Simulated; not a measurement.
## BeC2 (built on the sites of a database entry of BaC2): phonon inputs changed

Aim: a phonon run on BeC2 (built on the sites of a database entry of BaC2) at the usual settings, then tests of other inputs against it.

Calculated with an electronic-structure code; DFT PBE+D4, scalar-relativistic, plane waves, PAW.

The structure was built from a prototype and need not be the compound's stable phase.

## (1) The structure

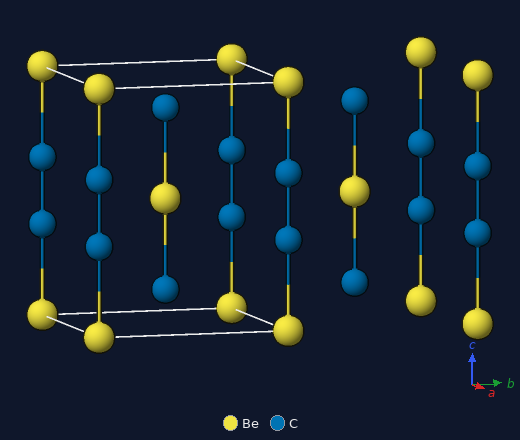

The cell as given, slightly off an axis (beryllium yellow, carbon blue). 1×2×1 cells are drawn. This picture shows the conventional cell, with its axes. Some periodic images of atoms are drawn too.

As a file:

```cif
data_structure
_symmetry_space_group_name_H-M 'P 1'
_symmetry_Int_Tables_number 1
_cell_length_a 3.4749
_cell_length_b 3.4749
_cell_length_c 3.4749
_cell_angle_alpha 116.469
_cell_angle_beta 116.469
_cell_angle_gamma 96.233
_cell_volume 31.05
loop_
_atom_site_label
_atom_site_type_symbol
_atom_site_fract_x
_atom_site_fract_y
_atom_site_fract_z
_atom_site_occupancy
Be1 Be 0.00000 0.00000 0.00000 1
C2 C 0.63445 0.63445 0.00000 1
C3 C 0.36555 0.36555 0.00000 1
```

## (2) Zone-centre response

The cell comes from relaxations at this level that are not shown. The zone centre comes first: it holds the modes that light can see, as far as symmetry allows. The response to a homogeneous field gives the Born charges and the dielectric tensor, and its change with displacement the Raman tensors.

Input file input.yaml:

```yaml
crystal:
  lattice:
    - [-1.8293136088, 1.8293136088, 2.3198747691]
    - [1.8293136088, -1.8293136088, 2.3198747691]
    - [1.8293136088, 1.8293136088, -2.3198747691]
  atoms:
    - { symbol: Be, position: [0.0, 0.0, 0.0] }
    - { symbol: C, position: [0.634445879, 0.634445879, 0.0] }
    - { symbol: C, position: [0.365554121, 0.365554121, 0.0] }
kpoints:
  mp_grid: { grid: [12, 12, 12] }
hamiltonian:
  xc: pbe
  dispersion: d4
scf:
  occupations: { method: fixed }
output:
  eigenvalues: true
phonons:
  method: dfpt
  dielectric: true
  rigid_motions: translations
  raman: true
```

Run with:

```console
$ dft run input.yaml --threads 4 --pin off --max-ram 7168MiB --backend cpu --events-out ev --progress --plain --runs-dir out
```

Numbers of over 12 decimals in the logs are rounded to 6 here.

What it wrote:

```text
Engine: dft, aarch64-unknown-linux-gnu
Pseudopotentials: kind: paw
Pseudopotential: Be, paw, valence charge 2, recommended cutoff 420 eV (normal), Be.paw
Pseudopotential: C, paw, valence charge 4, recommended cutoff 420 eV (normal), C.paw
Functional definition: PBE
  parameter kappa = 0.804
  parameter beta = 0.066725
  exchange = pbe_x(kappa = kappa, mu = beta*pi^2/3)
  correlation = pbe_c(beta = beta)
Crystal: 3 atoms, lattice volume = 31.053 Å³
Basis set: ecut = 420 eV, 603 PW (Γ), exchange–correlation on 48×48×48 points (8 copies of the dense FFT grid, shifted against one another)
Bands: 9, of which v1, the nominal top of the filled ones, is band 5 counted from 1 (4 counted from 0)
Symmetry: 16 space group operations
k-points: 476 of 1728 (irreducible under 2 space group operations, time reversal used)
Non-local potential: Be, projectors of the file, l = 0: 2, l = 1: 2, l = 2: 1
Non-local potential: C, projectors of the file, l = 0: 2, l = 1: 2, l = 2: 1
PAW form: soft (Blöchl's): semilocal exchange-correlation on the pseudo side does not see the compensation charge
PAW one-centre angular grid: Be, 110 points (default); XC on 64 Gauss nodes
PAW one-centre angular grid: C, 110 points (default); XC on 64 Gauss nodes
Initial density: superposition of atomic densities (neutral atoms: chi_scale 0, normalization atom), corrected by the library's trained network
Initial wavefunctions: pseudopotential atomic-orbital guess
Functional: x = pbe(κ = 0.804, μ = 0.219515), c = pbe(β = 0.066725)
SCF iter   1: F=—  HF=-592.702696 eV  |F-HF|=—  |Δ(HF+E_count)|=         —  Δρ=4.75e-3  dr2=5.43e-3  ethr=1.77e-3  ⟨swp⟩=5.1  Hψ=27626  notcnv=0  defer=883
preconditioner: auto → none  [insulator: Δε(μ)=2.397 eV  Ē_g=11.911 eV  n_scr=8 (ndim 8)  ℏωp=21.1 eV  f_vac=0.000  ε∞_Penn≈4.1]
SCF iter   2: F=—  HF=-592.704208 eV  |F-HF|=—  |Δ(HF+E_count)|=   1.51e-3  Δρ=2.13e-3  dr2=1.09e-3  ethr=5.43e-5  ⟨swp⟩=2.5  Hψ=10422  notcnv=0  defer=952
SCF iter   3: F=—  HF=-592.705035 eV  |F-HF|=—  |Δ(HF+E_count)|=   8.28e-4  Δρ=4.13e-4  dr2=7.00e-5  ethr=1.09e-5  ⟨swp⟩=2.0  Hψ=7140  notcnv=0  defer=952
SCF iter   4: F=—  HF=-592.705021 eV  |F-HF|=—  |Δ(HF+E_count)|=   1.45e-5  Δρ=1.17e-4  dr2=2.87e-6  ethr=7.00e-7  ⟨swp⟩=2.2  Hψ=6314  notcnv=0  defer=200
SCF iter   5: F=—  HF=-592.705025 eV  |F-HF|=—  |Δ(HF+E_count)|=   4.14e-6  Δρ=2.48e-5  dr2=1.65e-7  ethr=2.87e-8  ⟨swp⟩=2.1  Hψ=6471  notcnv=0
SCF iter   6: F=—  HF=-592.705025 eV  |F-HF|=—  |Δ(HF+E_count)|=   2.86e-8  Δρ=4.41e-6  dr2=3.31e-9  ethr=1.65e-9  ⟨swp⟩=2.6  Hψ=6555  notcnv=0
SCF iter   7: F=-592.705025 eV  HF=-592.705025 eV  |F-HF|=1.73e-11  |Δ(HF+E_count)|=   2.41e-9  Δρ=4.58e-7  dr2=4.01e-11  ethr=1.00e-12  ⟨swp⟩=6.0  Hψ=28237  notcnv=0
SCF 1 converged in 7 iterations: F = -592.705025 eV  dr2 = 4.01e-11
  greatest PAW one-centre occupation: 0.714 electrons in one spin orbital (limit 2), on the C atom at site 2 (counted from 0), in its partial waves of l = 0
NSCF: frozen V_eff on 2 k-points
DFPT response loops at Γ: preconditioner auto → none (the input reference at scf.mixing.eps_inf says where Resta's filter doesn't serve); β = 0.50; Broyden in place of MSR1
── the response to a field inside a basis, on 12×12×12 k-points: an SCF that follows is theirs, and a resumed run solves both again ──
Bands: 6, of which v1, the nominal top of the filled ones, is band 5 counted from 1 (4 counted from 0)
k-points: 159
Initial density: handed on by an earlier stage of this run
Initial wavefunctions: pseudopotential atomic-orbital guess (no wavefunctions were taken with the density)
Eigensolver: Dense (159 Hₖ)
SCF iter   1: F=—  HF=-592.708305 eV  |F-HF|=—  |Δ(HF+E_count)|=         —  Δρ=3.60e-4  dr2=5.94e-6  ethr=1.00e-1
preconditioner: auto → none  [insulator: Δε(μ)=2.523 eV  Ē_g=9.223 eV  n_scr=8 (ndim 8)  ℏωp=21.1 eV  f_vac=0.000  ε∞_Penn≈6.2]
SCF iter   2: F=—  HF=-592.708313 eV  |F-HF|=—  |Δ(HF+E_count)|=   8.22e-6  Δρ=1.78e-4  dr2=1.34e-6  ethr=5.94e-8
SCF iter   3: F=—  HF=-592.708317 eV  |F-HF|=—  |Δ(HF+E_count)|=   3.12e-6  Δρ=3.19e-5  dr2=1.57e-7  ethr=1.34e-8
SCF iter   4: F=—  HF=-592.708317 eV  |F-HF|=—  |Δ(HF+E_count)|=   2.84e-8  Δρ=3.29e-6  dr2=9.50e-10  ethr=1.57e-9
SCF iter   5: F=-592.708317 eV  HF=-592.708317 eV  |F-HF|=5.34e-12  |Δ(HF+E_count)|=   1.06e-9  Δρ=2.13e-7  dr2=4.63e-12  ethr=9.50e-12
SCF 1 converged in 5 iterations: F = -592.708317 eV  dr2 = 4.63e-12
  greatest PAW one-centre occupation: 0.714 electrons in one spin orbital (limit 2), on the C atom at site 1 (counted from 0), in its partial waves of l = 0
DFPT response loops at Γ: mixed as the last ones told, above
DFPT response loops at Γ: mixed as the last ones told, above
SCF converged after 7 iterations
Free energy (F): -592.705025 eV
Harris-Foulkes:  -592.705025 eV  (|F-HF|=1.73e-11)
Internal energy: -592.705025 eV  (E = F + TS)
E sigma→0 (E₀):  -592.705025 eV
Fermi energy:    3.686588 eV
--- Per-component energies (eV) ---
  E_band       = -14.956102
  E_kinetic    = 192.411354
  E_local      = -271.399664  (includes V_loc(G=0)·N_el)
  E_nonlocal   = 61.797769
  E_hartree    = 76.226350
  E_xc         = -113.182091
  E_vxc        = -136.077531  (∫ρ·V_xc dr)
  E_paw        = -257.557568  (= ΣΔE_a)
  E_vpaw       = -14.140741  (= ΣTr[D̂ρ^β])
  E_aug_tail   = 0.000012  (compensation charges beyond the density's cutoff)
  E_ewald      = -280.452863
  E_disp       = -0.548324  (pairwise vdW)
  E_smearing   = -0.000000  (= −TS)
  E_closure    = 0.000000  (closes the sum)
  Σ components = -592.705025   (vs F -592.705025, Δ=0.00e0)
--- Band table (eV; the first three rows and the last of 476) ---
  k-point 0: bands = ["-10.2407", "-0.6377", "0.0997", "3.6866", "3.6866", "7.9178", "7.9178", "11.5871", "11.5871"]
  k-point 1: bands = ["-10.1728", "-0.7238", "-0.0527", "3.6021", "3.6576", "7.7553", "8.2368", "11.0447", "11.4223"]
  k-point 2: bands = ["-9.9794", "-0.9297", "-0.4260", "3.2120", "3.5749", "7.3526", "9.0869", "10.5359", "11.1047"]
  k-point 475: bands = ["-8.6446", "-3.5067", "0.5489", "0.5489", "1.3456", "10.5809", "10.9175", "12.1189", "12.1189"]
--- Phonons (Γ-DFPT): 4 representative perturbations + reference, on 476 of 1728 k-points (Σ response iterations 12) ---
  k mesh reduced under 2 symmetry operations, with k and −k counted as one. Each operation leaves every solved perturbation unchanged. A smaller set is not considered because the run solves the response to a homogeneous field
  ASR residual: 3.653e-4 → 0.000e0 eV/Å²; symmetrization residual: 4.174e-7 eV/Å²
  pairwise dispersion correction: d4 (s6 = 1.0, s8 = 0.95948085, s9 = 1.0, a1 = 0.38574991, a2_bohr = 4.80688534), with the weights of each atom's references fixed at the reference crystal's, and the forces and stress that the weights' published response gives there kept as a pressure on the atom's counted neighbours (hamiltonian.dispersion)
  ASR residual per site (eV/Å²): 1.06e-4 3.65e-4 3.65e-4
  Γ frequencies (cm⁻¹): -389.60 -389.60 0.00 0.00 0.00 429.43 429.43 1098.11 1979.44
  ε∞ (high-frequency dielectric tensor):
        5.822034     0.000000     0.000000
        0.000000     5.822034    -0.000000
        0.000000    -0.000000     7.271701
  softest optical mode at Γ: -389.60 cm⁻¹; the repairs (sum rule, projections) moved no ω² at Γ by more than (2.90 cm⁻¹)²
  Born effective charges Z* (e; rows j = field, columns β = displacement):
    site 0:
         2.67095    0.00000    0.00000
        -0.00000    2.67095   -0.00000
        -0.00000   -0.00000    1.91133
    site 1:
        -1.33548   -0.00000    0.00000
        -0.00000   -1.33548   -0.00000
         0.00000   -0.00000   -0.95566
    site 2:
        -1.33548    0.00000   -0.00000
         0.00000   -1.33548    0.00000
        -0.00000    0.00000   -0.95566
  Z* charge neutrality: 5.938e-3 e pre-enforcement
  solved inside a basis spanned on kpoints, on 12×12×12 k-points transformed towards the longest dipole: ε∞ is read to err by 3.4e-2, Z* by 1.9e-2 e (field_mesh: kpoints solves on kpoints); Z* is corrected for what the basis lacks
  Raman tensors (in the event stream and the table raman_tensors.tsv): an entry may err by 1.8e0 Å², one of the second-order susceptibility by 1.6e-19 pm/V (basis, points and sum rule); their sum over the sites missed zero by 3.553e-15 Å² ahead of its enforcement
  optical modes at Γ without the LO–TO term, one row a degenerate level:
      ω (cm⁻¹)  modes    IR ((D/Å)²/amu)  static Raman (Å⁴/amu)  depolarisation
       -389.60      2            50.2283                 0.0000               —
        429.43      2             0.0000               914.2702           0.750
       1098.11      1            12.8605                 0.0000               —
       1979.44      1             0.0000             15516.7661           0.037
  optical modes at Γ + LO–TO along q̂ = [1.0000, 0.0000, 0.0000]:
      ω (cm⁻¹)  modes    IR ((D/Å)²/amu)  static Raman (Å⁴/amu)  depolarisation
       -389.60      1            25.1142                 0.0000               —
        380.12      1            25.1142                 0.0000               —
        429.43      2             0.0000               914.2702           0.750
       1098.11      1            12.8605                 0.0000               —
       1979.44      1             0.0000             15516.7661           0.037
  optical modes at Γ + LO–TO along q̂ = [0.0000, 1.0000, 0.0000]:
      ω (cm⁻¹)  modes    IR ((D/Å)²/amu)  static Raman (Å⁴/amu)  depolarisation
       -389.60      1            25.1142                 0.0000               —
        380.12      1            25.1142                 0.0000               —
        429.43      2             0.0000               914.2702           0.750
       1098.11      1            12.8605                 0.0000               —
       1979.44      1             0.0000             15516.7661           0.037
  optical modes at Γ + LO–TO along q̂ = [0.0000, 0.0000, 1.0000]:
      ω (cm⁻¹)  modes    IR ((D/Å)²/amu)  static Raman (Å⁴/amu)  depolarisation
       -389.60      2            50.2283                 0.0000               —
        429.43      2             0.0000               914.2702           0.750
       1152.09      1            12.8605                 0.0000               —
       1979.44      1             0.0000             15516.7661           0.037
```

The job ended after 67 s (4 threads of Arm Neoverse V1, shared host; peak memory 0.87 GiB; 4.3 min of CPU time).

In the SCF lines HF is the Harris–Foulkes energy and dr2 the Hartree energy of the density residual, in eV; the loop may stop once dr2 is under the threshold and the program's other checks hold. Hψ counts applications of the Hamiltonian.

Numbers from this step:

```
gap on the k-mesh                                       : 2.400 eV
volume per atom                                         : 10.35 Å³
sum-rule residual before enforcement                    : 3.65e-4 eV/Å²
miss of the charge sum rule                             : 0.005938 e
estimated error of the dielectric tensor                : 0.03373
estimated error of the Born charges                     : 0.01943 e
point group                                             : 4/mmm
highest optical mode at the zone centre (no LO-TO term) : 1979 cm⁻¹
lowest optical zone-centre mode                         : -389.6 cm⁻¹
mean high-frequency dielectric constant                 : 6.305
largest Born charge (third of the trace)                : 2.418 e
top of the zone-centre spectrum with the field          : 1979 cm⁻¹
```

Without the LO-TO term. Patterns of degenerate modes are one choice out of their space. The modes at Γ (shares of kinetic energy by element, %) (negative means imaginary):

| mode | frequency (cm⁻¹) | symmetry | Be % | C % |
| --- | --- | --- | --- | --- |
| 1 | -389.6 | Eu | 73 | 27 |
| 2 | -389.6 | Eu | 73 | 27 |
| 3 | 0.0 | acoustic | 27 | 73 |
| 4 | 0.0 | acoustic | 27 | 73 |
| 5 | 0.0 | acoustic | 27 | 73 |
| 6 | 429.4 | Eg | 0 | 100 |
| 7 | 429.4 | Eg | 0 | 100 |
| 8 | 1098.1 | A2u | 73 | 27 |
| 9 | 1979.4 | A1g | 0 | 100 |

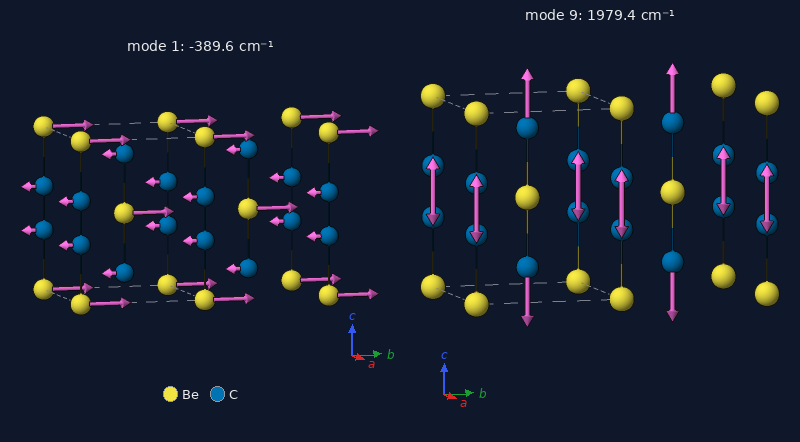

Displacement patterns of modes 1 and 9 at Γ; arrows are exaggerated. 1×2×1 conventional cells are drawn. Some periodic images of atoms are drawn too.

Before it was imposed, the acoustic sum rule was missed by 3.7e-4 eV/Å² and the charge sum rule by 0.0059 e. Small misses are needed for a sound result but don't prove that mesh and cutoff are converged. The lowest optical mode is imaginary, 389.6i cm⁻¹, so the energy falls along it.

## (3) The dispersion

Stability and thermal properties need the whole zone. Linear response on a 4×4×4 q mesh gives force constants as far as a supercell of that size would, and the tensors from the zone-centre run are typed in so that the long-range dipole term is interpolated apart.

input.yaml, the sections that differ from step 2:

```yaml
phonons:
  method: dfpt
  qmesh: [4, 4, 4]
  temperatures: { t_max: 1000, t_step: 50 }
  qpath:
    path:
      - [[0.0, 0.0, 0.0], [0.0, 0.0, 0.5], [0.25, 0.25, 0.25], [0.0, 0.5, 0.0], [0.0, 0.0, 0.0], [0.5, 0.5, -0.5], [0.40544876, 0.59455124, -0.40544876]]
      - [[-0.40544876, 0.40544876, 0.40544876], [0.0, 0.0, 0.0]]
      - [[0.0, 0.0, 0.5], [-0.31089752, 0.31089752, 0.5]]
      - [[0.5, 0.5, -0.31089752], [0.5, 0.5, -0.5]]
    npoints: 10
  non_analytic_term:
    high_frequency_dielectric_tensor: [[5.822, 0.0, 0.0], [0.0, 5.822, 0.0], [0.0, 0.0, 7.2717]]
    born_effective_charges:
      - { species: Be, tensor: [[2.671, 0.0, 0.0], [0.0, 2.671, 0.0], [0.0, 0.0, 1.9113]] }
      - { species: C, tensor: [[-1.3355, 0.0, 0.0], [0.0, -1.3355, 0.0], [0.0, 0.0, -0.9557]] }
      - { species: C, tensor: [[-1.3355, 0.0, 0.0], [0.0, -1.3355, 0.0], [0.0, 0.0, -0.9557]] }
    source: "zone-centre run at this cell"
# crystal, kpoints, hamiltonian, scf, output: as in step 2
```

What it wrote:

```text
Warning: phonons: the dynamical matrix that this run interpolates holds no multipole term above the dipole-dipole one, and a site of this crystal is no centre of inversion, so its interpolated transverse optical and acoustic branches and sound speeds can stay off near Gamma, and the density of states and the thermodynamics with them. What a run solves at a wave vector of phonons.qpoints, Gamma apart, where the deck admits one, is free of this, and under fd what a larger phonons.supercell samples
[...]
Crystal: 3 atoms, lattice volume = 31.053 Å³
Basis set: ecut = 420 eV, 603 PW (Γ), exchange–correlation on 48×48×48 points (8 copies of the dense FFT grid, shifted against one another)
Bands: 9, of which v1, the nominal top of the filled ones, is band 5 counted from 1 (4 counted from 0)
Symmetry: 16 space group operations
k-points: 163 of 1728
[...]
SCF iter   1: F=—  HF=-592.702699 eV  |F-HF|=—  |Δ(HF+E_count)|=         —  Δρ=4.75e-3  dr2=5.43e-3  ethr=1.77e-3  ⟨swp⟩=5.0  Hψ=9433  notcnv=0  defer=300
[...]
SCF iter   8: F=-592.705025 eV  HF=-592.705025 eV  |F-HF|=2.27e-13  |Δ(HF+E_count)|=  1.46e-11  Δρ=7.71e-8  dr2=1.04e-12  ethr=1.00e-12  ⟨swp⟩=6.8  Hψ=7723  notcnv=0
SCF 1 converged in 8 iterations: F = -592.705025 eV  dr2 = 1.04e-12
[...]
NSCF: frozen V_eff on 163 k-points
[...]
DFPT response loops at q = (0, 0, 0) (fractional): preconditioner auto → none (the input reference at scf.mixing.eps_inf says where Resta's filter doesn't serve); β = 0.50; Broyden in place of MSR1
[...]
SCF converged after 8 iterations
Free energy (F): -592.705025 eV
[...]
Internal energy: -592.705025 eV  (E = F + TS)
E sigma→0 (E₀):  -592.705025 eV
Fermi energy:    3.686590 eV
[...]
--- Band table (eV; the first three rows and the last of 163) ---
[...]
--- Phonons (Γ-DFPT): 4 representative perturbations + reference (Σ response iterations 12) ---
  ASR residual: 5.630e-5 → 0.000e0 eV/Å²; symmetrization residual: 3.056e-7 eV/Å²
[...]
ASR residual per site (eV/Å²): 3.78e-5 5.63e-5 5.63e-5
  Γ frequencies (cm⁻¹): -389.60 -389.60 0.00 0.00 0.00 429.43 429.43 1098.11 1979.44
--- Phonons (arbitrary-q DFPT): 13 irreducible q on the 4×4×4 mesh ---
  q = [0.0000, 0.0000, 0.0000] (star 1, of the zone-centre solve; hermiticity 6.52e-9, symmetrization 1.21e-15): -389.60 -389.60 -0.00 0.00 0.00 429.43 429.43 1098.11 1979.44
  q = [0.0000, 0.0000, 0.2500] (star 4, 4 solved perturbations in 2892 linear systems a pass and spin channel, the states on 936 of 1728 k-point pairs; hermiticity 6.03e-7, symmetrization 2.50e-7): -394.77 -70.48 95.99 110.25 367.42 393.84 435.51 1096.17 1988.90
[...]
q = [0.0000, 0.2500, 0.0000] (star 8, 6 solved perturbations on 936 of 1728 k-point pairs; hermiticity 1.46e-8, symmetrization 2.15e-10): -312.38 103.86 126.07 173.75 371.77 420.03 433.05 1044.80 2001.41
[...]
sum rule: each row above includes the acoustic sum rule's correction from the zone centre's row sums; it moved no ω² by more than (1.13 cm⁻¹)²
  mesh force constants: q→R imaginary residual 8.83e-19; ASR residual 5.630e-5 → 0.000e0 eV/Å²; symmetrization residual 1.421e-14 eV/Å²
  interpolated dispersion: 95 rows × 9 modes
  density of states and harmonic sums: on the 24×24×24 q-mesh, interpolated from the force constants of a 4×4×4 supercell (with the dipole–dipole term of supplied tensors)
  largest difference from the sums on the solved wave vectors: F 6.92e-3 eV, S 7.80e-6 and C_V 2.60e-6 eV/K
  zero-point energy: 0.293885 eV/cell   skipped modes (ω ≤ 0): 1895, of them read as no rigid motion or as one in doubt: 1892 (1.787e0 modes/cell left out, lowest -406.40 cm⁻¹)   left out of the sums: 1.99e-1 of the cell's modes: C_V's classical limit lies that fraction below 3 k_B per atom; for a crystal, a wire or a layer, F and S can be off by more, and a phonons.interpolated_qmesh denser along its periods is the remedy for the sampling
```

Elapsed: 3.7 min, on 4 threads; peak memory 1.4 GiB.

This step gave:

```
sum-rule residual before enforcement                    : 5.63e-5 eV/Å²
lowest frequency on the path                            : -406.4 cm⁻¹
highest frequency on the path or at a solved wavevector : 2026 cm⁻¹
lowest mode on the q mesh (acoustic modes at Γ apart)   : -406.4 cm⁻¹
```

Frequencies (cm⁻¹) solved at each irreducible wavevector; negative means imaginary. Frequencies by wavevector, by row:

| q in reciprocal lattice units | star | mode 1 | mode 2 | mode 3 | mode 4 | mode 5 | mode 6 | mode 7 | mode 8 | mode 9 |
| --- | --- | --- | --- | --- | --- | --- | --- | --- | --- | --- |
| 0 0 0 | 1 | -389.6 | -389.6 | 0 | 0 | 0 | 429.4 | 429.4 | 1098 | 1979 |
| 0 0 0.25 | 4 | -394.8 | -70.5 | 96 | 110.2 | 367.4 | 393.8 | 435.5 | 1096 | 1989 |
| 0 0 -0.5 | 2 | -406.4 | -283.2 | 134.2 | 137.7 | 367.4 | 399.8 | 442.2 | 1093 | 1997 |
| 0 0.25 0 | 8 | -312.4 | 103.9 | 126.1 | 173.8 | 371.8 | 420 | 433.1 | 1045 | 2001 |
| 0 0.25 0.25 | 16 | -303 | -214.5 | 157 | 313.6 | 392.8 | 412.6 | 436 | 1022 | 2010 |
| 0 -0.5 0 | 4 | -261.8 | 147 | 209.4 | 226.6 | 410.3 | 422.3 | 610.8 | 913.1 | 2020 |
| 0 -0.5 0.25 | 8 | -335.8 | -165.3 | 215.2 | 222.4 | 414.2 | 429.7 | 609.2 | 904.6 | 2021 |
| 0.25 0.25 0.25 | 2 | -341.9 | -341.9 | 225.5 | 225.5 | 436.9 | 436.9 | 606.8 | 892.7 | 2022 |
| 0.25 0.25 -0.25 | 2 | -338.5 | -338.5 | 204.8 | 204.8 | 421.7 | 421.7 | 608.6 | 902.9 | 2023 |
| 0.25 -0.5 -0.5 | 8 | -284.4 | -213.2 | 288.2 | 300.6 | 401.9 | 402 | 423.6 | 1013 | 2019 |
| 0.25 -0.25 0.25 | 4 | -242.6 | 137.9 | 156 | 239.4 | 354.4 | 399 | 401.6 | 1094 | 1999 |
| 0.25 -0.25 -0.5 | 4 | -285.9 | -142.7 | 177 | 243.6 | 373.7 | 380.2 | 407.2 | 1092 | 2007 |
| -0.5 -0.5 -0.5 | 1 | -298.9 | -298.9 | 196 | 356.4 | 356.4 | 380.3 | 380.3 | 1089 | 2016 |

Symmetry leaves 13 wavevectors to solve. The lowest mode among them, the acoustic zeros apart, lies at q = (0, 0, -0.5) and is imaginary, 406.4i cm⁻¹, so the energy falls along it.

(Part 1 of 2 ends here.)

[Logs are printed without paths, hosts, clocks, repeated set-up lines and the standing remarks that a program may print on its own settings, such as how far it seeks lower states.]

[Hosts, paths, dates, database ids (printed as entryN), source tags and the programs' standing remarks are cut or masked in the printed files.]
